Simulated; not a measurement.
C2H5BrClGa: molecular dynamics (part 2 of 3)

The same run, continued: C2H5BrClGa; RKS PBE-d3bj/6-31G*. The geometry comes from this level: PBE0-D4/def2-TZVP.

Geometry of the input (Å):
```
C  0.2339  -1.1764  0.6906
C  0.5388  0.2793  0.3688
Ga -0.6239  1.0683  -0.9952
Cl -2.1807  -0.0552  -1.9479
Br -0.4493  3.2330  -1.7080
H  -0.7837  -1.3046  1.0649
H  0.9172  -1.5565  1.4550
H  0.3341  -1.8160  -0.1887
H  1.5638  0.4096  0.0079
H  0.4497  0.9185  1.2527
```

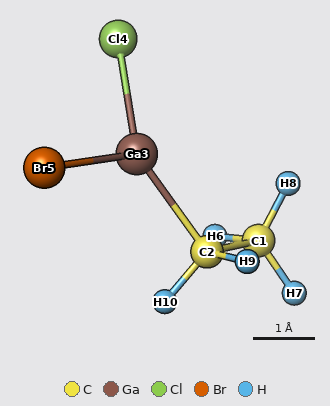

**Figure 1.** The geometry at step 16 of the log (ball-and-stick view, seen at a tilt; atoms are numbered from 1 in the order of the input).

### Trajectory as extended XYZ, continued
```
10
Properties=species:S:1:pos:R:3:forces:R:3 step=2 time_fs=4.0 energy=-137063.26141 temperature=465.3
C     0.2659   -1.1705    0.7034   -1.9289   1.9473  -0.1965
C     0.5291    0.3180    0.3620    0.9172  -0.3090  -0.0126
Ga   -0.6180    1.0500   -0.9920   -0.3615   0.3585  -0.4059
Cl   -2.2036   -0.0530   -1.9663   -0.0789  -0.1194  -0.0453
Br   -0.4464    3.2353   -1.7024    0.0064   0.1696  -0.0734
H    -0.8066   -1.1984    1.0254    0.5445  -0.3381   0.4346
H     0.9399   -1.3852    1.5344    0.1606  -1.0672  -0.1640
H     0.2134   -1.7299   -0.2418    0.9213  -0.6227   0.3356
H     1.5596    0.4264   -0.0382   -0.0919   0.1380   0.0029
H     0.4782    1.0134    1.2185   -0.0888  -0.1571   0.1247
10
Properties=species:S:1:pos:R:3:forces:R:3 step=3 time_fs=6.0 energy=-137063.10606 temperature=339.8
C     0.2717   -1.1579    0.7077   -0.7272   1.4981   0.3805
C     0.5276    0.3357    0.3580    1.3554  -0.1607   0.3839
Ga   -0.6152    1.0411   -0.9906   -0.6543   0.5394  -0.6967
Cl   -2.2152   -0.0521   -1.9756    0.0433  -0.0577   0.0295
Br   -0.4450    3.2365   -1.6997   -0.0009   0.0728  -0.0492
H    -0.7929   -1.1616    1.0276    0.3268  -0.4740   0.5706
H     0.9853   -1.3641    1.5963   -0.9922  -0.7638  -1.6194
H     0.1994   -1.7279   -0.2671    1.0335  -0.1971   1.1621
H     1.5598    0.4425   -0.0644   -0.3233   0.1338   0.1497
H     0.4868    1.0606    1.2170   -0.0612  -0.5909  -0.3110
10
Properties=species:S:1:pos:R:3:forces:R:3 step=5 time_fs=10.0 energy=-137063.36342 temperature=554.7
C     0.2786   -1.1189    0.7201   -0.5011   1.4553   0.1117
C     0.5375    0.3686    0.3541    0.8902  -0.9676   0.2192
Ga   -0.6110    1.0243   -0.9891   -1.1591   0.7519  -1.1105
Cl   -2.2383   -0.0505   -1.9940    0.2721   0.0663   0.1656
Br   -0.4421    3.2392   -1.6943   -0.0094  -0.0920  -0.0117
H    -0.7466   -1.1437    1.0984   -0.2857  -0.4280   0.3270
H     0.9616   -1.4014    1.5336    0.1100  -0.5110  -0.2321
H     0.2833   -1.7416   -0.1860    0.4337  -0.2749   0.2165
H     1.5310    0.4893   -0.1003    0.3307   0.0769   0.0069
H     0.4969    1.0885    1.1814   -0.0813  -0.0768   0.3073
10
Properties=species:S:1:pos:R:3:forces:R:3 step=6 time_fs=12.0 energy=-137063.34363 temperature=559.7
C     0.2803   -1.0926    0.7273   -1.5538   1.4463  -0.3328
C     0.5474    0.3813    0.3536    0.6729  -1.3088   0.0330
Ga   -0.6097    1.0164   -0.9893   -1.3301   0.7978  -1.2203
Cl   -2.2494   -0.0496   -2.0030    0.3727   0.1211   0.2263
Br   -0.4407    3.2404   -1.6916   -0.0116  -0.1623   0.0046
H    -0.7376   -1.1608    1.1575    0.0623  -0.2501  -0.1711
H     0.9348   -1.4501    1.4621    1.4711  -0.5547   1.5110
H     0.3582   -1.7603   -0.1158   -0.0938  -0.3879  -0.7177
H     1.5270    0.5179   -0.1154    0.4902  -0.0046   0.0089
H     0.4976    1.0889    1.1709   -0.0800   0.3032   0.6582
10
Properties=species:S:1:pos:R:3:forces:R:3 step=7 time_fs=14.0 energy=-137063.30709 temperature=503.4
C     0.2771   -1.0617    0.7335   -0.1656  -0.6953   0.5686
C     0.5595    0.3898    0.3532    0.7817  -0.8022   0.3604
Ga   -0.6092    1.0091   -0.9901   -1.4284   0.8379  -1.2800
Cl   -2.2601   -0.0486   -2.0117    0.4603   0.1650   0.2832
Br   -0.4393    3.2416   -1.6889   -0.0143  -0.2235   0.0193
H    -0.7261   -1.1875    1.2102    0.2918   0.0003  -0.5443
H     0.9643   -1.5201    1.4485    0.5434   0.5284   0.7448
H     0.4295   -1.7938   -0.0732   -0.6288   0.2781  -0.6026
H     1.5418    0.5463   -0.1302    0.1746  -0.1463   0.2337
H     0.4953    1.1008    1.1857   -0.0148   0.0578   0.2169
10
Properties=species:S:1:pos:R:3:forces:R:3 step=8 time_fs=16.0 energy=-137063.11508 temperature=342.4
C     0.2734   -1.0331    0.7415    1.6779  -2.9561   1.0203
C     0.5741    0.3958    0.3540    0.7781  -0.0501   0.7919
Ga   -0.6095    1.0022   -0.9916   -1.4324   0.8693  -1.2767
Cl   -2.2704   -0.0474   -2.0201    0.5325   0.1958   0.3349
Br   -0.4378    3.2427   -1.6862   -0.0197  -0.2739   0.0304
H    -0.7035   -1.2141    1.2420    0.1148   0.2304  -0.5807
H     1.0146   -1.5699    1.4633   -0.5848   1.5609  -0.2111
H     0.4767   -1.8166   -0.0536   -0.9894   1.0142  -0.1479
H     1.5632    0.5691   -0.1360   -0.1501  -0.2808   0.4344
H     0.4924    1.1150    1.2087    0.0731  -0.3097  -0.3954
10
Properties=species:S:1:pos:R:3:forces:R:3 step=9 time_fs=18.0 energy=-137063.05224 temperature=288.3
C     0.2750   -1.0139    0.7528    2.5854  -3.4561   0.8732
C     0.5911    0.4015    0.3573    0.3625   0.2149   0.8655
Ga   -0.6106    0.9957   -0.9939   -1.3317   0.8801  -1.2014
Cl   -2.2800   -0.0460   -2.0282    0.5876   0.2137   0.3781
Br   -0.4364    3.2437   -1.6835   -0.0299  -0.3115   0.0357
H    -0.6765   -1.2320    1.2515   -0.3645   0.3552  -0.3374
H     1.0425   -1.5599    1.4701   -0.8301   1.6899  -0.3667
H     0.4860   -1.8007   -0.0397   -0.9867   1.0122  -0.1441
H     1.5789    0.5811   -0.1252   -0.1010  -0.3215   0.3977
H     0.4923    1.1173    1.2166    0.1084  -0.2769  -0.5005
10
Properties=species:S:1:pos:R:3:forces:R:3 step=10 time_fs=20.0 energy=-137063.22148 temperature=427.4
C     0.2850   -1.0058    0.7669    2.0496  -2.2142   0.6048
C     0.6094    0.4080    0.3634   -0.3450  -0.0879   0.4895
Ga   -0.6125    0.9898   -0.9968   -1.1377   0.8743  -1.0705
Cl   -2.2890   -0.0444   -2.0358    0.6263   0.2207   0.4119
Br   -0.4350    3.2445   -1.6807   -0.0454  -0.3381   0.0358
H    -0.6634   -1.2363    1.2481   -0.6135   0.4361  -0.1120
H     1.0386   -1.4852    1.4629   -0.2276   0.9585   0.1672
H     0.4576   -1.7459   -0.0312   -0.6291   0.2321  -0.6452
H     1.5908    0.5808   -0.0992    0.2633  -0.2590   0.1540
H     0.4964    1.1090    1.2054    0.0592   0.1775  -0.0356
10
Properties=species:S:1:pos:R:3:forces:R:3 step=12 time_fs=24.0 energy=-137063.31405 temperature=512.6
C     0.3178   -1.0050    0.7980   -0.7749  -0.0139  -0.7938
C     0.6410    0.4190    0.3786   -0.7621  -0.0846  -0.1251
Ga   -0.6179    0.9794   -1.0043   -0.6366   0.8777  -0.7968
Cl   -2.3050   -0.0404   -2.0497    0.6706   0.2132   0.4628
Br   -0.4323    3.2456   -1.6752   -0.0822  -0.3780   0.0362
H    -0.6929   -1.1911    1.2299    0.3286   0.5023  -0.0152
H     1.0573   -1.2781    1.5120    0.8544  -0.9337   0.9099
H     0.3474   -1.6398   -0.0980    0.3246  -0.4434   0.1129
H     1.6513    0.5537   -0.0367    0.0510  -0.1132  -0.0052
H     0.5085    1.1292    1.1976    0.0267   0.3735   0.2143
10
Properties=species:S:1:pos:R:3:forces:R:3 step=13 time_fs=26.0 energy=-137063.19049 temperature=403.6
C     0.3316   -1.0051    0.8106    0.2021  -0.1145  -0.1799
C     0.6530    0.4236    0.3857   -0.4395   0.4033   0.1177
Ga   -0.6211    0.9749   -1.0087   -0.4097   0.8888  -0.6936
Cl   -2.3119   -0.0380   -2.0560    0.6792   0.2031   0.4797
Br   -0.4310    3.2458   -1.6724   -0.0978  -0.3941   0.0387
H    -0.6995   -1.1391    1.2187    0.5139   0.2855   0.1822
H     1.1214   -1.2181    1.5968   -0.8189  -0.8588  -0.8084
H     0.3022   -1.6143   -0.1442    0.7080  -0.2031   1.1688
H     1.6919    0.5325   -0.0064   -0.4523  -0.0091   0.0420
H     0.5154    1.1652    1.2107    0.1152  -0.2012  -0.3472
10
Properties=species:S:1:pos:R:3:forces:R:3 step=14 time_fs=28.0 energy=-137063.03765 temperature=274.8
C     0.3461   -1.0056    0.8226    0.6227   0.4311   0.2320
C     0.6636    0.4295    0.3931   -0.2876   0.4197   0.1380
Ga   -0.6247    0.9709   -1.0136   -0.2080   0.8796  -0.5890
Cl   -2.3180   -0.0354   -2.0617    0.6804   0.1935   0.4882
Br   -0.4298    3.2459   -1.6696   -0.1101  -0.4074   0.0410
H    -0.6863   -1.0762    1.2145    0.2739  -0.0206   0.4253
H     1.1542   -1.1909    1.6507   -1.4286  -0.8809  -1.4814
H     0.2842   -1.5966   -0.1456    0.8772  -0.3149   1.3231
H     1.7151    0.5110    0.0256   -0.5304   0.1507  -0.0866
H     0.5267    1.1936    1.2104    0.1105  -0.4508  -0.4905
10
Properties=species:S:1:pos:R:3:forces:R:3 step=15 time_fs=30.0 energy=-137063.12195 temperature=336.3
C     0.3625   -1.0047    0.8354    0.1279   1.3259   0.4845
C     0.6733    0.4368    0.4011   -0.4100  -0.0880  -0.2362
Ga   -0.6283    0.9674   -1.0187   -0.0333   0.8399  -0.4724
Cl   -2.3234   -0.0327   -2.0668    0.6754   0.1865   0.4876
Br   -0.4286    3.2458   -1.6668   -0.1187  -0.4167   0.0414
H    -0.6627   -1.0141    1.2266   -0.0389  -0.2980   0.5200
H     1.1322   -1.1975    1.6478   -0.8254  -0.9159  -0.9191
H     0.2997   -1.5909   -0.0963    0.7591  -0.7513   0.5354
H     1.7181    0.4952    0.0542   -0.1230   0.3048  -0.3605
H     0.5422    1.2046    1.1914   -0.0131  -0.1873  -0.0809
10
Properties=species:S:1:pos:R:3:forces:R:3 step=16 time_fs=32.0 energy=-137063.17904 temperature=393.1
C     0.3794   -0.9995    0.8497   -1.5059   2.2285  -0.0881
C     0.6816    0.4437    0.4082   -0.4647  -0.7847  -0.7764
Ga   -0.6320    0.9643   -1.0241    0.1022   0.7734  -0.3458
Cl   -2.3281   -0.0297   -2.0714    0.6649   0.1811   0.4783
Br   -0.4274    3.2455   -1.6640   -0.1219  -0.4242   0.0409
H    -0.6406   -0.9634    1.2586   -0.0753  -0.5266   0.3354
H     1.0786   -1.2392    1.6097    0.8924  -1.0377   0.8966
H     0.3442   -1.6140   -0.0266    0.3914  -1.0861  -0.4659
H     1.7163    0.4911    0.0690    0.2807   0.3923  -0.5728
H     0.5572    1.2085    1.1693   -0.1638   0.2840   0.4977
10
Properties=species:S:1:pos:R:3:forces:R:3 step=17 time_fs=34.0 energy=-137063.24439 temperature=452.2
C     0.3914   -0.9872    0.8637   -1.6944   1.4699  -0.4111
C     0.6885    0.4482    0.4129   -0.0979  -0.8679  -0.8741
Ga   -0.6356    0.9617   -1.0297    0.1834   0.7048  -0.2242
Cl   -2.3320   -0.0265   -2.0756    0.6479   0.1733   0.4622
Br   -0.4264    3.2450   -1.6611   -0.1187  -0.4288   0.0396
H    -0.6213   -0.9329    1.3034   -0.0022  -0.6763   0.0292
H     1.0592   -1.3206    1.6060    1.2272  -0.5965   1.3057
H     0.4038   -1.6787    0.0253   -0.0659  -0.3714  -0.2858
H     1.7253    0.5020    0.0619    0.0990   0.3833  -0.5062
H     0.5659    1.2233    1.1663   -0.1783   0.2097   0.4647
10
Properties=species:S:1:pos:R:3:forces:R:3 step=19 time_fs=38.0 energy=-137063.04968 temperature=285.4
C     0.4049   -0.9566    0.8914    0.9982  -2.5665   1.2539
C     0.7027    0.4505    0.4148    0.3029   0.1005  -0.3389
Ga   -0.6425    0.9576   -1.0413    0.2384   0.6094   0.0080
Cl   -2.3378   -0.0196   -2.0823    0.5897   0.1400   0.4129
Br   -0.4244    3.2434   -1.6553   -0.1023  -0.4174   0.0291
H    -0.5832   -0.9489    1.3878   -0.0516  -0.4655  -0.3076
H     1.1059   -1.4958    1.6872   -0.7245   1.7587  -0.8898
H     0.4992   -1.8044    0.1198   -0.7122   1.3663   0.2913
H     1.7360    0.5633   -0.0003   -0.5473   0.0825  -0.0236
H     0.5670    1.2556    1.1918    0.0087  -0.6081  -0.4354
10
Properties=species:S:1:pos:R:3:forces:R:3 step=20 time_fs=40.0 energy=-137063.07747 temperature=298.8
C     0.4150   -0.9512    0.9103    0.9113  -2.2842   1.3973
C     0.7113    0.4516    0.4138   -0.2736  -0.1206  -0.3981
Ga   -0.6457    0.9561   -1.0471    0.2608   0.5689   0.1432
Cl   -2.3397   -0.0159   -2.0850    0.5439   0.1141   0.3758
Br   -0.4234    3.2422   -1.6524   -0.0948  -0.3966   0.0161
H    -0.5662   -0.9873    1.4146   -0.1309  -0.1474  -0.3323
H     1.0972   -1.4994    1.6880   -0.3319   1.7809  -0.5045
H     0.5104   -1.7989    0.1844   -0.6783   0.8584  -0.4698
H     1.7130    0.6023   -0.0369   -0.2040  -0.0872   0.0139
H     0.5665    1.2418    1.1860   -0.0025  -0.2862  -0.2416
10
Properties=species:S:1:pos:R:3:forces:R:3 step=21 time_fs=42.0 energy=-137063.14374 temperature=353.3
C     0.4281   -0.9531    0.9338   -0.1765  -0.3796   0.7767
C     0.7190    0.4522    0.4115   -1.0230  -0.7242  -0.6485
Ga   -0.6488    0.9549   -1.0528    0.2871   0.5332   0.2844
Cl   -2.3411   -0.0120   -2.0872    0.4893   0.0841   0.3319
Br   -0.4226    3.2409   -1.6495   -0.0886  -0.3706  -0.0004
H    -0.5543   -1.0314    1.4286   -0.2030   0.1965  -0.2725
H     1.0758   -1.4348    1.6696    0.9073   0.8559   0.7959
H     0.4956   -1.7605    0.2311   -0.4143  -0.3553  -1.4936
H     1.6821    0.6379   -0.0730    0.2997  -0.2121  -0.0422
H     0.5659    1.2170    1.1709   -0.0778   0.3723   0.2683
10
Properties=species:S:1:pos:R:3:forces:R:3 step=22 time_fs=44.0 energy=-137063.16940 temperature=397.6
C     0.4405   -0.9563    0.9597   -1.2333   0.5509  -0.9787
C     0.7234    0.4505    0.4071   -1.4528  -0.7816  -0.6749
Ga   -0.6518    0.9540   -1.0583    0.3112   0.5113   0.4060
Cl   -2.3419   -0.0081   -2.0891    0.4308   0.0513   0.2871
Br   -0.4217    3.2394   -1.6466   -0.0829  -0.3450  -0.0163
H    -0.5501   -1.0680    1.4321   -0.1696   0.4537  -0.1201
H     1.0892   -1.3375    1.6816    1.8968  -0.1850   1.7739
H     0.4650   -1.7358    0.2206   -0.0294  -0.4917  -1.0971
H     1.6627    0.6653   -0.1107    0.3882  -0.3548   0.0779
H     0.5623    1.2065    1.1661   -0.0590   0.5911   0.3423
10
Properties=species:S:1:pos:R:3:forces:R:3 step=23 time_fs=46.0 energy=-137063.27785 temperature=466.3
C     0.4491   -0.9577    0.9826    0.1324  -0.5421  -0.9647
C     0.7232    0.4463    0.4006   -1.5257  -0.0863  -0.3053
Ga   -0.6545    0.9533   -1.0637    0.3311   0.5033   0.4849
Cl   -2.3422   -0.0042   -2.0907    0.3701   0.0168   0.2445
Br   -0.4209    3.2378   -1.6437   -0.0781  -0.3184  -0.0297
H    -0.5524   -1.0872    1.4311    0.0060   0.5536   0.0823
H     1.1752   -1.2472    1.7615    0.1530  -0.0193  -0.1242
H     0.4332   -1.7299    0.1681    0.4370   0.2705   0.4539
H     1.6582    0.6792   -0.1454    0.0741  -0.5125   0.3792
H     0.5564    1.2187    1.1744    0.1001   0.1344  -0.2209
10
Properties=species:S:1:pos:R:3:forces:R:3 step=24 time_fs=48.0 energy=-137063.10344 temperature=333.2
C     0.4580   -0.9609    1.0023    1.1950  -0.5148  -0.6109
C     0.7180    0.4419    0.3931   -1.4764   0.3968   0.0123
Ga   -0.6571    0.9530   -1.0687    0.3566   0.4938   0.5289
Cl   -2.3421   -0.0002   -2.0920    0.3094  -0.0159   0.2043
Br   -0.4202    3.2359   -1.6408   -0.0750  -0.2905  -0.0404
H    -0.5545   -1.0852    1.4332    0.2233   0.4999   0.2458
H     1.2671   -1.1577    1.8367   -1.3524  -0.1846  -1.5545
H     0.4181   -1.7136    0.1329    0.7550   0.4326   1.3037
H     1.6566    0.6734   -0.1656   -0.1364  -0.5611   0.5422
H     0.5544    1.2359    1.1742    0.2010  -0.2561  -0.6315
10
Properties=species:S:1:pos:R:3:forces:R:3 step=26 time_fs=52.0 energy=-137063.21158 temperature=410.1
C     0.4873   -0.9686    1.0365   -0.1037   2.1419  -0.4228
C     0.6936    0.4363    0.3781   -1.3260  -0.3470  -0.3696
Ga   -0.6617    0.9531   -1.0779    0.4364   0.4371   0.5482
Cl   -2.3410    0.0077   -2.0941    0.2001  -0.0665   0.1330
Br   -0.4188    3.2319   -1.6350   -0.0756  -0.2307  -0.0572
H    -0.5288   -1.0303    1.4689    0.2893   0.0670   0.3174
H     1.2874   -1.0153    1.8066   -0.3347  -0.8884  -0.2760
H     0.4773   -1.6530    0.2036    0.6625  -1.1711  -0.0448
H     1.6425    0.6017   -0.1492    0.2610  -0.2553   0.0840
H     0.5713    1.2446    1.1071   -0.0093   0.3129   0.0877
10
Properties=species:S:1:pos:R:3:forces:R:3 step=27 time_fs=54.0 energy=-137063.17369 temperature=410.3
C     0.5034   -0.9646    1.0517   -2.3505   2.6793  -2.0451
C     0.6748    0.4328    0.3695   -0.8228  -0.7089  -0.6748
Ga   -0.6636    0.9535   -1.0821    0.4687   0.3858   0.5192
Cl   -2.3401    0.0116   -2.0949    0.1545  -0.0839   0.1036
Br   -0.4181    3.2297   -1.6322   -0.0756  -0.2054  -0.0604
H    -0.4985   -0.9939    1.5052    0.1011  -0.2614   0.2438
H     1.2549   -0.9894    1.7503    2.0804  -0.8535   2.1013
H     0.5480   -1.6700    0.2579    0.3347  -1.3991  -0.4949
H     1.6453    0.5474   -0.1301    0.2056  -0.0565  -0.1029
H     0.5821    1.2577    1.0676   -0.0962   0.5038   0.4102
10
Properties=species:S:1:pos:R:3:forces:R:3 step=28 time_fs=56.0 energy=-137063.34827 temperature=528.1
C     0.5120   -0.9520    1.0602   -0.7032   1.3160  -1.5809
C     0.6534    0.4270    0.3586    0.0444  -0.3705  -0.4739
Ga   -0.6653    0.9541   -1.0860    0.4583   0.3381   0.4475
Cl   -2.3391    0.0153   -2.0955    0.1100  -0.1002   0.0758
Br   -0.4175    3.2274   -1.6294   -0.0722  -0.1829  -0.0599
H    -0.4643   -0.9676    1.5509   -0.1610  -0.5474   0.1919
H     1.3020   -0.9962    1.7744    0.8344  -0.4265   0.9998
H     0.6316   -1.7407    0.2932   -0.2033  -0.1145   0.4239
H     1.6560    0.4909   -0.1150   -0.2259   0.1511  -0.1171
H     0.5892    1.2902    1.0439   -0.0814  -0.0633   0.0929
10
Properties=species:S:1:pos:R:3:forces:R:3 step=29 time_fs=58.0 energy=-137063.27005 temperature=478.5
C     0.5183   -0.9352    1.0637    1.4022  -0.3158   0.1775
C     0.6321    0.4200    0.3463    0.7986   0.0410  -0.1422
Ga   -0.6667    0.9549   -1.0896    0.3981   0.2973   0.3504
Cl   -2.3379    0.0190   -2.0961    0.0670  -0.1159   0.0485
Br   -0.4169    3.2250   -1.6266   -0.0647  -0.1622  -0.0578
H    -0.4363   -0.9622    1.6039   -0.0845  -0.6523   0.0049
H     1.3811   -1.0193    1.8368   -1.1960   0.1654  -0.8463
H     0.7073   -1.8157    0.3447   -0.7154   1.0392   0.8894
H     1.6580    0.4402   -0.1043   -0.5262   0.3623  -0.1797
H     0.5933    1.3202    1.0238   -0.0790  -0.6591  -0.2447
```

Run time: the run behind this (10 atoms in its input) needed 94 s of wall time on 4 threads of Arm Neoverse V1. Command: `dft run in.yaml --threads 4 --pin off --events-out ev --progress --plain --max-ram 10444MiB`. The host was shared, and the program was a development build.
